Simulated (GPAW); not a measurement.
# Atomisation calculation of CH₂P₂

- system: CH₂P₂
- method: RPBE/plane waves, RKS, scalar-relativistic datasets (GPAW 26.7.0)

The geometry comes from this level: GFN2-xTB.

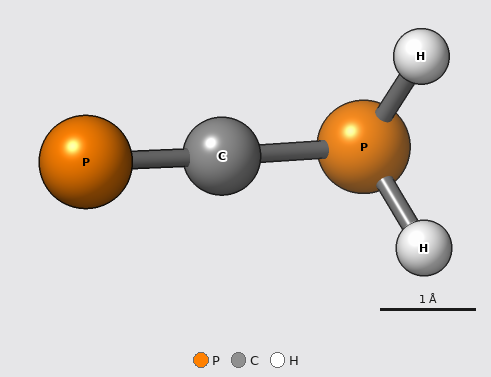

*The structure (ball-and-stick view, seen at a tilt).*

Bond lengths as drawn: C–P 1.56 to 1.75 Å and H–P 1.40 Å.

The input (atomise.py)
```python
from ase import Atoms
from ase.io import read
from gpaw import GPAW, PW

# Structure
system = read('mol.xyz')
system.center(vacuum=4.5)

# Ground state
dft = GPAW(mode=PW(600), symmetry='off', maxiter=100, xc='RPBE', txt='mol.txt')
system.calc = dft

e = system.get_potential_energy()
e_mol = {'RPBE': e}

# Atoms
e_atom = {}
for symbol in sorted(set(system.symbols)):
    atom = Atoms(symbol, cell=system.cell, pbc=system.pbc)
    atom.center()
    atom.calc = GPAW(mode={'name': 'pw', 'ecut': 600},
                     maxiter=150,
                     symmetry='off',
                     xc='RPBE',
                     hund=True,
                     txt=f'{symbol}_atom.txt')
    e = atom.get_potential_energy()
    e_atom[symbol] = {'RPBE': e}

atomisation = {xc: sum(e_atom[x][xc] for x in system.symbols) - e_mol[xc] for xc in e_mol}
for xc, de in atomisation.items():
    print(f'{xc:32} {de:9.3f} eV')
```

File mol.xyz
```
5

P     -0.184270    -1.526160     1.855470
C     -0.179400    -0.463280     0.711510
P     -0.345190     0.838030    -0.445400
H     -0.313860     0.025160    -1.585910
H      1.022730     1.126250    -0.535670
```

Launch command:
```bash
python atomise.py
```

Log
```
RPBE                                16.083 eV
```

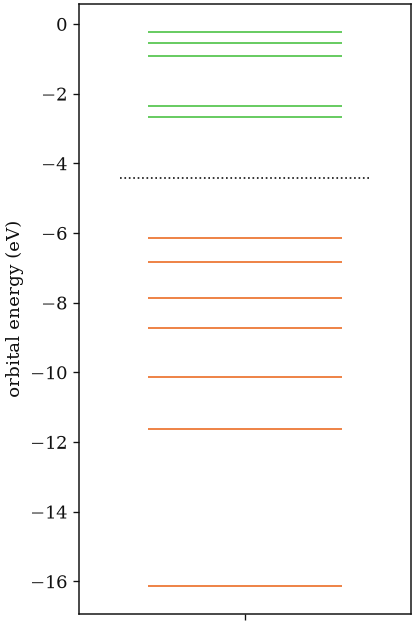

*Orbital energies near the frontier; the dotted line parts filled from empty levels, and levels within 0.02 eV of each other stand side by side.*

Highest filled −6.16 eV, lowest empty −2.68 eV, 3.48 eV apart.

Summary

- outcome: converged
- energy relative to the program's reference atoms: −23.4645 eV
- atomisation energy: 16.083 eV
- HOMO: −6.16 eV
- LUMO: −2.68 eV
- dipole moment: 0.88 D
- hardware: 1 thread of AMD EPYC (Zen 3), 189 GiB of memory available, shared host
- wall time: 3.1 min
- peak memory: 1.9 GiB
